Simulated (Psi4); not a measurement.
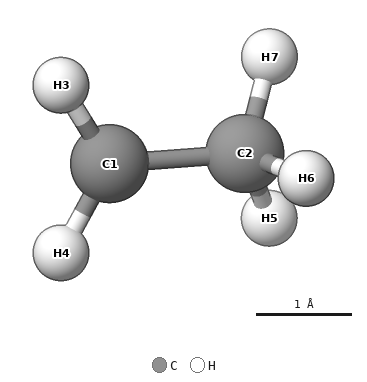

**Figure 1.** The input geometry (ball-and-stick view, seen at a tilt; atoms are numbered from 1 in the order of the input). Bond lengths as drawn: C–C 1.47 Å and C–H 1.07 to 1.10 Å.

# Single-point calculation of C$_{2}$H$_{5}$

The run: single-point calculation of C$_{2}$H$_{5}$, multiplicity 2, SMILES [CH2]C. Method and program: BP86/def2-SVP, UKS (Psi4 1.11).

The geometry comes from this level: GFN2-xTB.

The input (job.inp)
```
memory 1600 mb

molecule {
  0 2
  C     -0.125610    -0.841030     0.088540
  C      0.094360     0.600370    -0.103760
  H     -1.119430    -1.242830     0.109160
  H      0.692990    -1.489470     0.330600
  H      1.075180     0.795660    -0.537040
  H      0.058050     1.141370     0.852740
  H     -0.675560     1.035940    -0.740230
  symmetry c1
}

set globals {
  reference uks
  puream true
  scf_type pk
  dft_radial_points 250
  dft_spherical_points 1202
  maxiter 100
}

e = energy("bp86/def2-SVP")
print_variables()
```

Run as:
```bash
psi4 job.inp job.out -n 1
```

Log
```
Psi4 1.11 release

   => Loading Basis Set <=

    Name: DEF2-SVP
    Role: ORBITAL
    Keyword: BASIS

         ---------------------------------------------------------
                                   SCF
                              UKS Reference
                        1 Threads,   1525 MiB Core
         ---------------------------------------------------------

  ==> Geometry <==

    Molecular point group: c1
    Full point group: C1

    Geometry (in Angstrom), charge = 0, multiplicity = 2:

       Center              X                  Y                   Z               Mass
    ------------   -----------------  -----------------  -----------------  -----------------
         C           -0.113780248851    -0.749933359354     0.094300876880    12.000000000000
         C            0.106189751149     0.691466640646    -0.097999123120    12.000000000000
         H           -1.107600248851    -1.151733359354     0.114920876880     1.007825032230
         H            0.704819751149    -1.398373359354     0.336360876880     1.007825032230
         H            1.087009751149     0.886756640646    -0.531279123120     1.007825032230
         H            0.069879751149     1.232466640646     0.858500876880     1.007825032230
         H           -0.663730248851     1.127036640646    -0.734469123120     1.007825032230

  Running in c1 symmetry.

  Rotational constants: A =      3.47315  B =      0.77757  C =      0.71929 [cm^-1]
  Rotational constants: A = 104122.33812  B =  23310.83105  C =  21563.77860 [MHz]
  Nuclear repulsion =   37.277396640295215

  Charge       = 0
  Multiplicity = 2
  Electrons    = 17
  Nalpha       = 9
  Nbeta        = 8

  ==> Algorithm <==

  SCF Algorithm Type is PK.
  DIIS enabled.
  MOM disabled.
  Fractional occupation disabled.
  Guess Type is SAD.
  Energy threshold   = 1.00e-06
  Density threshold  = 1.00e-06
  Integral threshold = 1.00e-12

  ==> Primary Basis <==

  Basis Set: DEF2-SVP
    Blend: DEF2-SVP
    Number of shells: 27
    Number of basis functions: 53
    Number of Cartesian functions: 55
    Spherical Harmonics?: true
    Max angular momentum: 2

  ==> DFT Potential <==

   => LibXC <=

    Version 7.1.2

   => Composite Functional: BP86 <=

    BP86 GGA Exchange-Correlation Functional

    Deriv               =              1
    GGA                 =           TRUE
    Meta                =          FALSE

    Exchange Hybrid     =          FALSE
    MP2 Hybrid          =          FALSE

   => Exchange Functionals <=

    1.0000     XC_GGA_X_B88

   => Correlation Functionals <=

    1.0000     XC_GGA_C_P86

   => LibXC Density Thresholds  <==

    XC_GGA_C_P86:  1.00E-15
    XC_GGA_X_B88:  1.00E-15

   => Molecular Quadrature <=

    Radial Scheme          =       TREUTLER
    Pruning Scheme         =           NONE
    Nuclear Scheme         =       TREUTLER

    Blocking Scheme        =         OCTREE
    BS radius alpha        =              1
    Pruning alpha          =              1
    Radial Points          =            250
    Spherical Points       =           1202
    Total Points           =        1981268
    Total Blocks           =          12765
    Max Points             =            256
    Max Functions          =             53
    Weights Tolerance      =       1.00E-15

  ==> Integral Setup <==

  Using in-core PK algorithm.
   Calculation information:
      Number of atoms:                   7
      Number of AO shells:              27
      Number of primitives:             49
      Number of atomic orbitals:        55
      Number of basis functions:        53

      Integral cutoff                 1.00e-12
      Number of threads:                 1

  Performing in-core PK
  Using 2049192 doubles for integral storage.
  We computed 71630 shell quartets total.
  Whereas there are 71631 unique shell quartets.

  ==> DiskJK: Disk-Based J/K Matrices <==

    J tasked:                  Yes
    K tasked:                   No
    wK tasked:                  No
    Memory [MiB]:               60
    Schwarz Cutoff:          1E-12

  Cached 33.3% of DFT collocation blocks in 0.951 [GiB].

  Minimum eigenvalue in the overlap matrix is 4.8820425729E-03.
  Reciprocal condition number of the overlap matrix is 8.8985219147E-04.
    Using symmetric orthogonalization.

  ==> Pre-Iterations <==

  SCF Guess: Superposition of Atomic Densities via on-the-fly atomic UHF (no occupation information).

   -------------------------
    Irrep   Nso     Nmo
   -------------------------
     A         53      53
   -------------------------
    Total      53      53
   -------------------------

  ==> Iterations <==

                        Total Energy        Delta E     RMS |[F,P]|

   @UKS iter SAD:   -78.63867166490455   -7.86387e+01   0.00000e+00
   @UKS iter   1:   -78.77017306307344   -1.31501e-01   1.40195e-02 DIIS/ADIIS
   @UKS iter   2:   -78.48301409984826    2.87159e-01   1.88156e-02 DIIS/ADIIS
   @UKS iter   3:   -79.08968600028406   -6.06672e-01   5.43043e-04 DIIS/ADIIS
   @UKS iter   4:   -79.09007928113613   -3.93281e-04   1.62581e-04 DIIS/ADIIS
   @UKS iter   5:   -79.09011806006137   -3.87789e-05   4.01269e-05 DIIS
   @UKS iter   6:   -79.09011970477015   -1.64471e-06   2.83053e-05 DIIS
   @UKS iter   7:   -79.09012091575576   -1.21099e-06   4.11023e-06 DIIS
   @UKS iter   8:   -79.09012095388911   -3.81334e-08   1.42861e-06 DIIS
   @UKS iter   9:   -79.09012096090798   -7.01887e-09   2.07525e-07 DIIS
  Energy and wave function converged.

  ==> Post-Iterations <==

   Electrons on quadrature grid:
      Nalpha   =    9.0000000020 ; deviation = 1.955e-09
      Nbeta    =    8.0000000005 ; deviation = 4.619e-10
      Ntotal   =   17.0000000024 ; deviation = 2.416e-09

   @Spin Contamination Metric:   3.164184603E-03
   @S^2 Expected:                7.500000000E-01
   @S^2 Observed:                7.531641846E-01
   @S   Expected:                5.000000000E-01
   @S   Observed:                5.000000000E-01

    Orbital Energies [Eh]
    ---------------------

    Alpha Occupied:

       1A     -9.912170     2A     -9.907644     3A     -0.683184
       4A     -0.540092     5A     -0.407082     6A     -0.369775
       7A     -0.349467     8A     -0.314846     9A     -0.163394

    Alpha Virtual:

      10A      0.058304    11A      0.089487    12A      0.094406
      13A      0.118569    14A      0.160374    15A      0.220526
      16A      0.383238    17A      0.386113    18A      0.426242
      19A      0.442091    20A      0.473295    21A      0.582368
      22A      0.595334    23A      0.610460    24A      0.633265
      25A      0.644380    26A      0.654053    27A      0.657845
      28A      0.826006    29A      1.065533    30A      1.143152
      31A      1.249406    32A      1.466465    33A      1.468372
      34A      1.557561    35A      1.596290    36A      1.693363
      37A      1.697405    38A      1.726226    39A      1.740496
      40A      1.776740    41A      1.913858    42A      2.026808
      43A      2.106325    44A      2.180187    45A      2.196542
      46A      2.395599    47A      2.437085    48A      2.482926
      49A      2.700000    50A      2.780525    51A      2.827497
      52A      2.936147    53A      3.007485

    Beta Occupied:

       1A     -9.908372     2A     -9.899025     3A     -0.669487
       4A     -0.521058     5A     -0.400890     6A     -0.358419
       7A     -0.341797     8A     -0.310502

    Beta Virtual:

       9A     -0.078066    10A      0.062082    11A      0.096508
      12A      0.100384    13A      0.124340    14A      0.163546
      15A      0.229755    16A      0.386072    17A      0.393211
      18A      0.443802    19A      0.470364    20A      0.541361
      21A      0.599992    22A      0.600356    23A      0.620196
      24A      0.639871    25A      0.648023    26A      0.662387
      27A      0.667495    28A      0.834022    29A      1.076768
      30A      1.167399    31A      1.251118    32A      1.474465
      33A      1.489038    34A      1.560074    35A      1.601039
      36A      1.697885    37A      1.716094    38A      1.742638
      39A      1.753284    40A      1.793075    41A      1.954265
      42A      2.040982    43A      2.133551    44A      2.202594
      45A      2.219637    46A      2.400754    47A      2.450217
      48A      2.494505    49A      2.711499    50A      2.789808
      51A      2.830926    52A      2.945712    53A      3.015225

    Final Occupation by Irrep:
              A
    DOCC [     8 ]
    SOCC [     1 ]
    NA   [     9 ]
    NB   [     8 ]

  @UKS Final Energy:   -79.09012096090798

   => Energetics <=

    Nuclear Repulsion Energy =             37.2773966402952155
    One-Electron Energy =                -178.5771222284859903
    Two-Electron Energy =                  74.8837064582626226
    DFT Exchange-Correlation Energy =     -12.6741018309798346
    Empirical Dispersion Energy =           0.0000000000000000
    VV10 Nonlocal Energy =                  0.0000000000000000
    Total Energy =                        -79.0901209609079814

  UHF NO Occupations:
  HONO-2 :    7  A 1.9997846
  HONO-1 :    8  A 1.9990034
  HONO-0 :    9  A 1.0000000
  LUNO+0 :   10  A 0.0009966
  LUNO+1 :   11  A 0.0002154
  LUNO+2 :   12  A 0.0001889
  LUNO+3 :   13  A 0.0001654

Computation Completed

Properties will be evaluated at   0.000000,   0.000000,   0.000000 [a0]

Properties computed using the SCF density matrix

 Multipole Moments:

 ------------------------------------------------------------------------------------
     Multipole            Electronic (a.u.)      Nuclear  (a.u.)        Total (a.u.)
 ------------------------------------------------------------------------------------

 L = 1.  Multiply by 2.5417464519 to convert [e a0] to [Debye]
 Dipole X            :         -0.0714871            0.0847273            0.0132402
 Dipole Y            :         -0.5278563            0.6526224            0.1247661
 Dipole Z            :         -0.0078217            0.0412809            0.0334592
 Magnitude           :                                                    0.1298514

 ------------------------------------------------------------------------------------

	total time  =         53 seconds =       0.88 minutes

  Variable Map:
  ----------------------------------------------------------------------------
  "CURRENT ENERGY"              =>     -79.090120960908
  "CURRENT REFERENCE ENERGY"    =>     -79.090120960908
  "DD SOLVATION ENERGY"         =>       0.000000000000
  "DFT FUNCTIONAL TOTAL ENERGY" =>     -79.090120960908
  "DFT TOTAL ENERGY"            =>     -79.090120960908
  "DFT VV10 ENERGY"             =>       0.000000000000
  "DFT XC ENERGY"               =>     -12.674101830980
  "GRID ELECTRONS ALPHA"        =>       9.000000001955
  "GRID ELECTRONS BETA"         =>       8.000000000462
  "GRID ELECTRONS TOTAL"        =>      17.000000002416
  "NUCLEAR REPULSION ENERGY"    =>      37.277396640295
  "ONE-ELECTRON ENERGY"         =>    -178.577122228486
  "PCM POLARIZATION ENERGY"     =>       0.000000000000
  "PE ENERGY"                   =>       0.000000000000
  "SCF ITERATION ENERGY"        =>     -79.090120960908
  "SCF ITERATIONS"              =>       9.000000000000
  "SCF TOTAL ENERGY"            =>     -79.090120960908
  "TWO-ELECTRON ENERGY"         =>      74.883706458263
  "XC GRID RADIAL POINTS"       =>     250.000000000000
  "XC GRID SPHERICAL POINTS"    =>    1202.000000000000
  "XC GRID TOTAL POINTS"        => 1981268.000000000000

  Array Variable Map:
  ----------------------------------------------------------------------------
  "CURRENT DIPOLE"              =>       0.013240221650 ... 0.033459167887 1 by 3
  "SCF DIPOLE"                  =>       0.013240221650 ... 0.033459167887 1 by 3
  "SCF TOTAL ENERGIES"          =>     -78.638671664905 ... -79.090120960908 1 by 10

    Psi4 run time: 0:00:52.78
```

Results in brief

```tsv
quantity	value
outcome	converged
total energy	−79.090121 hartree
basis functions	53
⟨S²⟩	0.753
dipole moment	0.33 D
hardware	1 thread of Intel Xeon @ 2.90GHz (Ice Lake), 64 GiB of memory available, shared host
wall time	54 s
peak memory	1.4 GiB
```
